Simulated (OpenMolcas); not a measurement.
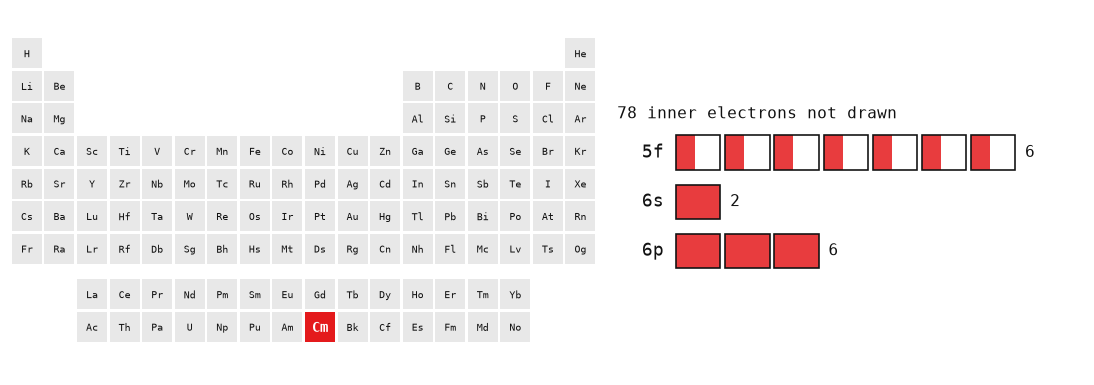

Left, the place of curium in the periodic table; right, the outer shells of the leading configuration of the lowest level: a box for each of the 2l + 1 orbitals, shaded by the share of the shell that is filled, with the electron count at the right.

Multiconfigurational calculation: Cm⁴⁺ complex (part 1 of 2)

Cm⁴⁺ with 8 ligands (F; cube, 2.26 Å), neutralised by 8 outer point charges of +0.5 e, whose field is part of the energies. Computed at this level: state-averaged CASSCF, active space 6 electrons in the shell 5f, basis ANO-RCC-VDZP on the metal and ANO-RCC-VDZP on the ligands, DKH2 scalar Hamiltonian, spin-orbit coupling by RASSI with atomic mean-field integrals (OpenMolcas).

Log (extracts):
```
--- SEWARD ---
Basis set label: CM.ANO-RCC...8S7P5D3F1G.

      Electronic valence basis set:
      ------------------
      Associated Effective Charge  96.000000 au
      Associated Actual Charge     96.000000 au
      Nuclear Model: Point charge

      Shell  nPrim  nBasis  Cartesian Spherical Contaminant
         s      26       8        X
         p      23       7        X
         d      17       5                 X
         f      13       3                 X
         g       5       1                 X
                  Relativistic Douglas-Kroll-Hess integrals:
                    - DKH order of Hamiltonian: 2
                    - DKH order of Properties : 0
                  Atomic mean-field integrals
--- RASSCF ---
Wave function specifications:
      -----------------------------

      Number of closed shell electrons         166
      Number of electrons in active shells       6
      Max number of holes in RAS1 space          0
      Max nr of electrons in RAS3 space          0
      Number of inactive orbitals               83
      Number of active orbitals                  7
      Number of secondary orbitals             106
      Spin quantum number                      3.0
      State symmetry                             1
Orbital specifications:
      -----------------------

      Symmetry species                           1   2
                                                ag  au
      Frozen orbitals                            0   0
      Inactive orbitals                         41  42
      Active orbitals                            0   7
      RAS1 orbitals                              0   0
      RAS2 orbitals                              0   7
      RAS3 orbitals                              0   0
      Secondary orbitals                        57  49
      Deleted orbitals                           0   0
      Number of basis functions                 98  98
      Number of CSFs                             7
      Number of root(s) required                 7
      Iter CI   SX   CI       RASSCF       Energy    max ROT     max BLB   max BLB  Level Ln srch  Step   QN
          iter iter root      energy       change     param      element    value   shift minimum  type update
 Nr of preliminary CI iterations:   1
      Total energies have been shifted. Add               -31000.00 au
        1   1    9    0  -987.93229895    0.00E+00  -5.37E-02   21  56 1  3.41E-01*  1.21   0.00    SX    NO
        2   1   10    0  -989.04715243   -1.11E+00*  2.34E-02   21  56 1  1.05E-01*  0.81   0.00    SX    NO
        3   1   10    0  -989.21844662   -1.71E-01* -1.05E-02   39  90 2  4.99E-02*  0.68   0.00    SX    NO
        4   1   10    0  -989.24502651   -2.66E-02* -5.13E-03   36  51 1 -1.67E-02*  0.65   0.00    SX    NO
        5   1    9    0  -989.25120019   -6.17E-03*  4.48E-03   36  51 1 -7.55E-03*  0.64   1.94    LS   YES
        6   1    9    0  -989.25308936   -1.89E-03*  1.22E-03   21  58 2 -5.61E-03*  0.63   1.07    QN   YES
        7   1    8    0  -989.25336345   -2.74E-04*  6.77E-04   39  90 2 -2.06E-03*  0.63   1.56    LS   YES
        8   1    8    0  -989.25340388   -4.04E-05* -6.61E-04   22  62 2 -2.28E-03*  0.63   1.01    QN   YES
        9   1    8    0  -989.25344626   -4.24E-05*  1.89E-04   20  61 1  1.20E-03*  0.63   1.16    QN   YES
       10   1    7    0  -989.25345361   -7.35E-06*  7.79E-05   39  90 2  3.45E-04*  0.63   1.25    QN   YES
       11   1    6    0  -989.25345484   -1.23E-06* -3.95E-05   20  60 2  9.60E-05   0.63   1.15    QN   YES
       12   1    6    0  -989.25345495   -1.09E-07* -9.68E-06   18  59 1 -4.90E-05   0.63   1.19    QN   YES
       13   1    5    0  -989.25345496   -1.16E-08* -3.93E-06   39  90 2 -9.30E-06   0.63   1.21    QN   YES
       14   1    4    0  -989.25345496   -1.35E-09  -1.67E-06   17  58 1  3.30E-06   0.63   1.19    QN   YES
      Convergence after 14 iterations
       15   1    4    0  -989.25345496   -1.71E-10  -1.67E-06   19  60 1  1.44E-06   0.63   1.19    QN   YES
      Natural orbitals and occupation numbers for root  1
      sym 2:   1.000000  -0.000000   1.000000   1.000000   1.000000   1.000000   1.000000
      Natural orbitals and occupation numbers for root  2
      sym 2:   1.000000   1.000000   1.000000   1.000000   1.000000   1.000000   0.000000
      Natural orbitals and occupation numbers for root  3
      sym 2:   1.000000   1.000000   1.000000  -0.000000   1.000000   1.000000   1.000000
::    RASSCF root number  1 Total energy: -31989.26776647
::    RASSCF root number  2 Total energy: -31989.25257279
::    RASSCF root number  3 Total energy: -31989.25257279
::    RASSCF root number  4 Total energy: -31989.25257279
::    RASSCF root number  5 Total energy: -31989.24956663
::    RASSCF root number  6 Total energy: -31989.24956663
::    RASSCF root number  7 Total energy: -31989.24956663
--- RASSCF ---
Wave function specifications:
      -----------------------------

      Number of closed shell electrons         166
      Number of electrons in active shells       6
      Max number of holes in RAS1 space          0
      Max nr of electrons in RAS3 space          0
      Number of inactive orbitals               83
      Number of active orbitals                  7
      Number of secondary orbitals             106
      Spin quantum number                      2.0
      State symmetry                             1
Orbital specifications:
      -----------------------

      Symmetry species                           1   2
                                                ag  au
      Frozen orbitals                            0   0
      Inactive orbitals                         41  42
      Active orbitals                            0   7
      RAS1 orbitals                              0   0
      RAS2 orbitals                              0   7
      RAS3 orbitals                              0   0
      Secondary orbitals                        57  49
      Deleted orbitals                           0   0
      Number of basis functions                 98  98
      Number of CSFs                           140
      Number of root(s) required               140
      Iter CI   SX   CI       RASSCF       Energy    max ROT     max BLB   max BLB  Level Ln srch  Step   QN
          iter iter root      energy       change     param      element    value   shift minimum  type update
 Nr of preliminary CI iterations:   1
        1   1    0    0-31989.08058688    0.00E+00   0.00E+00   48  55 2 -1.26E-02*  0.00   0.00    SX    NO
      Natural orbitals and occupation numbers for root  1
      sym 2:   0.641505   0.478107   1.066603   0.876795   1.073495   1.073783   0.789713
      Natural orbitals and occupation numbers for root  2
      sym 2:   0.900344   0.478107   1.072810   0.662827   1.072007   1.067858   0.746047
      Natural orbitals and occupation numbers for root  3
      sym 2:   0.799202   0.433937   1.026421   0.896957   1.000222   1.057049   0.786212
::    RASSCF root number  1 Total energy: -31989.16983415
::    RASSCF root number  2 Total energy: -31989.16983415
::    RASSCF root number  3 Total energy: -31989.16709641
::    RASSCF root number  4 Total energy: -31989.16709641
::    RASSCF root number  5 Total energy: -31989.16709641
::    RASSCF root number  6 Total energy: -31989.16394638
::    RASSCF root number  7 Total energy: -31989.16394638
::    RASSCF root number  8 Total energy: -31989.16383754
::    RASSCF root number  9 Total energy: -31989.16383754
::    RASSCF root number 10 Total energy: -31989.16383754
::    RASSCF root number 11 Total energy: -31989.16263242
::    RASSCF root number 12 Total energy: -31989.15362950
::    RASSCF root number 13 Total energy: -31989.15362950
::    RASSCF root number 14 Total energy: -31989.15362950
::    RASSCF root number 15 Total energy: -31989.15307240
::    RASSCF root number 16 Total energy: -31989.15307240
::    RASSCF root number 17 Total energy: -31989.15307240
::    RASSCF root number 18 Total energy: -31989.15064757
::    RASSCF root number 19 Total energy: -31989.15064757
::    RASSCF root number 20 Total energy: -31989.15064757
::    RASSCF root number 21 Total energy: -31989.14967762
::    RASSCF root number 22 Total energy: -31989.14967762
::    RASSCF root number 23 Total energy: -31989.14677996
::    RASSCF root number 24 Total energy: -31989.14677996
::    RASSCF root number 25 Total energy: -31989.14677996
::    RASSCF root number 26 Total energy: -31989.14673624
::    RASSCF root number 27 Total energy: -31989.14673624
::    RASSCF root number 28 Total energy: -31989.14639247
::    RASSCF root number 29 Total energy: -31989.14639247
::    RASSCF root number 30 Total energy: -31989.14639247
--- RASSCF ---
Wave function specifications:
      -----------------------------

      Number of closed shell electrons         166
      Number of electrons in active shells       6
      Max number of holes in RAS1 space          0
      Max nr of electrons in RAS3 space          0
      Number of inactive orbitals               83
      Number of active orbitals                  7
      Number of secondary orbitals             106
      Spin quantum number                      1.0
      State symmetry                             1
Orbital specifications:
      -----------------------

      Symmetry species                           1   2
                                                ag  au
      Frozen orbitals                            0   0
      Inactive orbitals                         41  42
      Active orbitals                            0   7
      RAS1 orbitals                              0   0
      RAS2 orbitals                              0   7
      RAS3 orbitals                              0   0
      Secondary orbitals                        57  49
      Deleted orbitals                           0   0
      Number of basis functions                 98  98
      Number of CSFs                           588
      Number of root(s) required               162
      Iter CI   SX   CI       RASSCF       Energy    max ROT     max BLB   max BLB  Level Ln srch  Step   QN
          iter iter root      energy       change     param      element    value   shift minimum  type update
 Nr of preliminary CI iterations:   1
        1   1    0    0-31989.07313361    0.00E+00   0.00E+00   48  55 2 -1.50E-02*  0.00   0.00    SX    NO
      Natural orbitals and occupation numbers for root  1
      sym 2:   0.588303   0.179640   1.378559   0.666409   1.185791   1.272399   0.728900
      Natural orbitals and occupation numbers for root  2
      sym 2:   0.579809   0.172074   1.392934   0.775803   1.315533   1.127806   0.636042
      Natural orbitals and occupation numbers for root  3
      sym 2:   0.564504   0.173526   1.171641   0.730987   1.250648   1.414138   0.694556
::    RASSCF root number  1 Total energy: -31989.09926488
::    RASSCF root number  2 Total energy: -31989.09926488
::    RASSCF root number  3 Total energy: -31989.09926488
::    RASSCF root number  4 Total energy: -31989.09925995
::    RASSCF root number  5 Total energy: -31989.09836065
::    RASSCF root number  6 Total energy: -31989.09836065
::    RASSCF root number  7 Total energy: -31989.09836065
::    RASSCF root number  8 Total energy: -31989.09702384
::    RASSCF root number  9 Total energy: -31989.09702384
::    RASSCF root number 10 Total energy: -31989.09700048
::    RASSCF root number 11 Total energy: -31989.09700048
::    RASSCF root number 12 Total energy: -31989.09700048
::    RASSCF root number 13 Total energy: -31989.09555887
::    RASSCF root number 14 Total energy: -31989.09555887
::    RASSCF root number 15 Total energy: -31989.09555887
::    RASSCF root number 16 Total energy: -31989.09189186
::    RASSCF root number 17 Total energy: -31989.09189186
::    RASSCF root number 18 Total energy: -31989.09189186
::    RASSCF root number 19 Total energy: -31989.09155279
::    RASSCF root number 20 Total energy: -31989.09155279
::    RASSCF root number 21 Total energy: -31989.09155279
::    RASSCF root number 22 Total energy: -31989.09136706
::    RASSCF root number 23 Total energy: -31989.09136706
::    RASSCF root number 24 Total energy: -31989.09136706
::    RASSCF root number 25 Total energy: -31989.09061728
::    RASSCF root number 26 Total energy: -31989.09061728
::    RASSCF root number 27 Total energy: -31989.09036024
::    RASSCF root number 28 Total energy: -31989.09036024
::    RASSCF root number 29 Total energy: -31989.09036024
::    RASSCF root number 30 Total energy: -31989.08900355
--- RASSCF ---
Wave function specifications:
      -----------------------------

      Number of closed shell electrons         166
      Number of electrons in active shells       6
      Max number of holes in RAS1 space          0
      Max nr of electrons in RAS3 space          0
      Number of inactive orbitals               83
      Number of active orbitals                  7
      Number of secondary orbitals             106
      Spin quantum number                      0.0
      State symmetry                             1
Orbital specifications:
      -----------------------

      Symmetry species                           1   2
                                                ag  au
      Frozen orbitals                            0   0
      Inactive orbitals                         41  42
      Active orbitals                            0   7
      RAS1 orbitals                              0   0
      RAS2 orbitals                              0   7
      RAS3 orbitals                              0   0
      Secondary orbitals                        57  49
      Deleted orbitals                           0   0
      Number of basis functions                 98  98
      Number of CSFs                           490
      Number of root(s) required               162
      Iter CI   SX   CI       RASSCF       Energy    max ROT     max BLB   max BLB  Level Ln srch  Step   QN
          iter iter root      energy       change     param      element    value   shift minimum  type update
 Nr of preliminary CI iterations:   1
        1   1    0    0-31989.03139404    0.00E+00   0.00E+00   48  55 2 -1.77E-02*  0.00   0.00    SX    NO
      Natural orbitals and occupation numbers for root  1
      sym 2:   0.393383   0.052150   1.589234   0.393383   1.589234   1.589234   0.393383
      Natural orbitals and occupation numbers for root  2
      sym 2:   0.372123   0.090980   1.587753   0.756430   1.191200   1.285106   0.716408
      Natural orbitals and occupation numbers for root  3
      sym 2:   1.588434   0.076270   0.584006   0.877066   1.094628   1.396905   0.382692
::    RASSCF root number  1 Total energy: -31989.06987881
::    RASSCF root number  2 Total energy: -31989.06762337
::    RASSCF root number  3 Total energy: -31989.06762337
::    RASSCF root number  4 Total energy: -31989.06762337
::    RASSCF root number  5 Total energy: -31989.06636685
::    RASSCF root number  6 Total energy: -31989.06636685
::    RASSCF root number  7 Total energy: -31989.06636685
::    RASSCF root number  8 Total energy: -31989.06627580
::    RASSCF root number  9 Total energy: -31989.06466316
::    RASSCF root number 10 Total energy: -31989.06162366
::    RASSCF root number 11 Total energy: -31989.06162366
::    RASSCF root number 12 Total energy: -31989.06108373
::    RASSCF root number 13 Total energy: -31989.06108373
::    RASSCF root number 14 Total energy: -31989.06108373
::    RASSCF root number 15 Total energy: -31989.05970802
::    RASSCF root number 16 Total energy: -31989.05970802
::    RASSCF root number 17 Total energy: -31989.05970802
::    RASSCF root number 18 Total energy: -31989.05966747
::    RASSCF root number 19 Total energy: -31989.05875641
::    RASSCF root number 20 Total energy: -31989.05875641
::    RASSCF root number 21 Total energy: -31989.05875641
::    RASSCF root number 22 Total energy: -31989.05802705
::    RASSCF root number 23 Total energy: -31989.05735777
::    RASSCF root number 24 Total energy: -31989.05735777
::    RASSCF root number 25 Total energy: -31989.05735777
::    RASSCF root number 26 Total energy: -31989.05685926
::    RASSCF root number 27 Total energy: -31989.05685926
::    RASSCF root number 28 Total energy: -31989.05685920
::    RASSCF root number 29 Total energy: -31989.05685920
::    RASSCF root number 30 Total energy: -31989.05685920
```

(Continued in part 2.) Outcome of the run: converged.

Cost: the OpenMolcas run behind this (9 atoms in its input) took 2 min (wall time) on one thread of Intel Xeon 6975P-C (Granite Rapids). The command was `OMP_NUM_THREADS=1 MOLCAS_MEM=2457 MOLCAS_PROJECT=a pymolcas a.inp > a.log`. The host was shared with other jobs.
